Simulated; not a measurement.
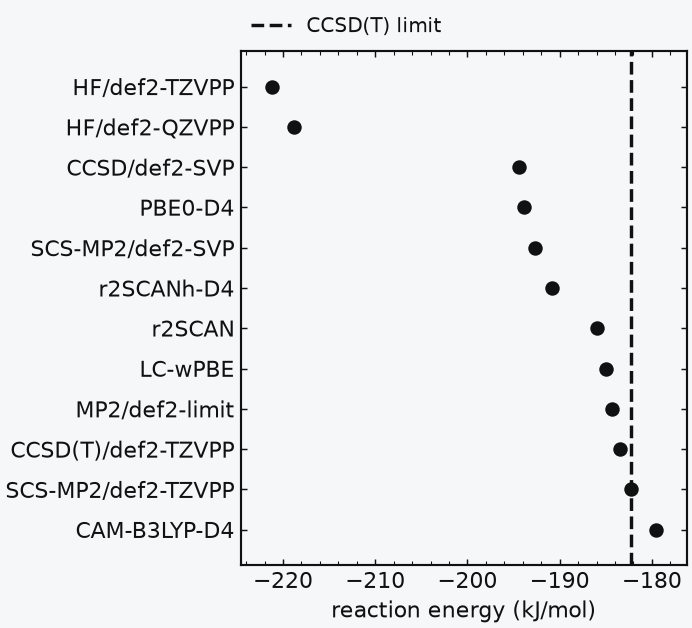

Electronic reaction energy of NaHO ([OH][Na]) + HI (I) → NaI ([Na][I]) + H₂O (O) (SMILES in brackets) at several levels (functionals in def2-TZVPP unless a basis is named), isolated molecules at PBE0-D4 triple-zeta geometries, minima by their frequencies, no zero-point or thermal terms. The line is frozen-core CCSD(T) at the basis limit (MP2 extrapolated from triple and quadruple zeta, plus CCSD(T) less MP2 in a smaller set). No dispersion term is added to r2SCAN and LC-wPBE. The distance of CCSD/def2-SVP, SCS-MP2/def2-SVP, CCSD(T)/def2-TZVPP and SCS-MP2/def2-TZVPP to the limit includes basis error. Core potentials past Kr.

Q: What range do the values span, the line included?

A: From −221.2 kJ/mol (HF/def2-TZVPP) to −179.6 kJ/mol (CAM-B3LYP-D4).

Q: What do zero-point energy and temperature add?

A: Zero-point change 14.4 kJ/mol; at 298.15 K and 1 bar the CCSD(T) limit plus thermal terms gives an enthalpy of reaction of −169.0 and a free energy of −167.5 kJ/mol (harmonic PBE0-D4 modes, ideal gas).

Known limits of this run: outer-core shells are correlated without core-valence functions, which makes the correlated values less sure; spin-orbit coupling is left out, and with I it can shift these values.
